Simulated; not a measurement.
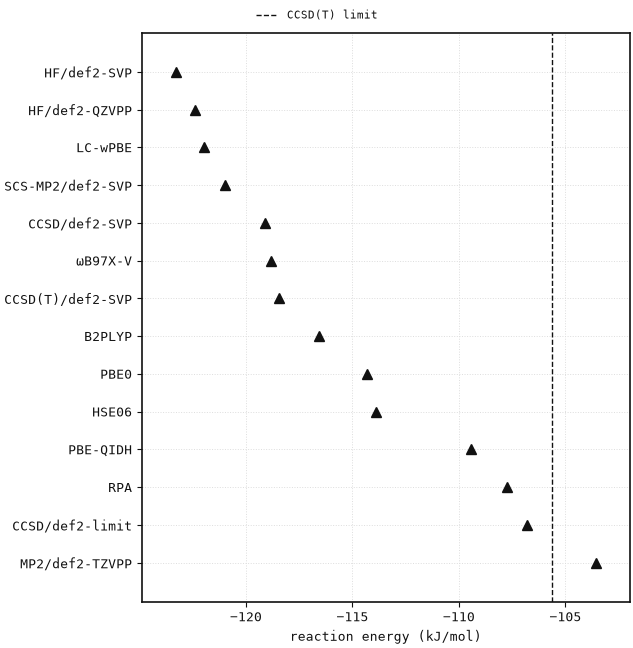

Electronic reaction energy of HfN₂H₄Cl₂ ([NH2][Hf]([NH2])([Cl])[Cl]) + HF (F) → HfNH₂Cl₂F ([NH2][Hf]([F])([Cl])[Cl]) + NH₃ (N) (SMILES in brackets) at several levels (functionals in def2-TZVPP unless a basis is named), isolated molecules at PBE0-D4 triple-zeta geometries, minima by their frequencies, no zero-point or thermal terms. The line is frozen-core CCSD(T) at the basis limit (MP2 extrapolated from triple and quadruple zeta, plus CCSD(T) less MP2 in a smaller set). B2PLYP, PBE-QIDH and RPA hold a correlation term that converges slowly with the basis, so part of the distance to the limit is basis error. No dispersion term is added to LC-wPBE, B2PLYP, PBE0, HSE06 and PBE-QIDH. The distance of HF/def2-SVP, SCS-MP2/def2-SVP, CCSD/def2-SVP, CCSD(T)/def2-SVP and MP2/def2-TZVPP to the limit includes basis error. Core potentials past Kr.

Q: What do zero-point energy and temperature add?

A: Zero-point change 6.2 kJ/mol; at 298.15 K and 1 bar the CCSD(T) limit plus thermal terms gives an enthalpy of reaction of −100.7 and a free energy of −102.0 kJ/mol (harmonic PBE0-D4 modes, ideal gas).

Q: Give the values.

A:
```tsv
level	kJ/mol	less CCSD(T) limit
HF/def2-SVP	−123.3	−17.7
HF/def2-QZVPP	−122.4	−16.8
LC-wPBE	−122.0	−16.4
SCS-MP2/def2-SVP	−121.0	−15.4
CCSD/def2-SVP	−119.1	−13.5
ωB97X-V	−118.8	−13.2
CCSD(T)/def2-SVP	−118.4	−12.8
B2PLYP	−116.6	−11.0
PBE0	−114.3	−8.7
HSE06	−113.9	−8.3
PBE-QIDH	−109.4	−3.8
RPA	−107.7	−2.1
CCSD/def2-limit	−106.8	−1.2
MP2/def2-TZVPP	−103.6	2.0
CCSD(T) limit	−105.6	0.0
```

Caveats: outer-core shells are correlated without core-valence functions, which makes the correlated values less sure; spin-orbit coupling is left out, and with Hf it can shift these values.
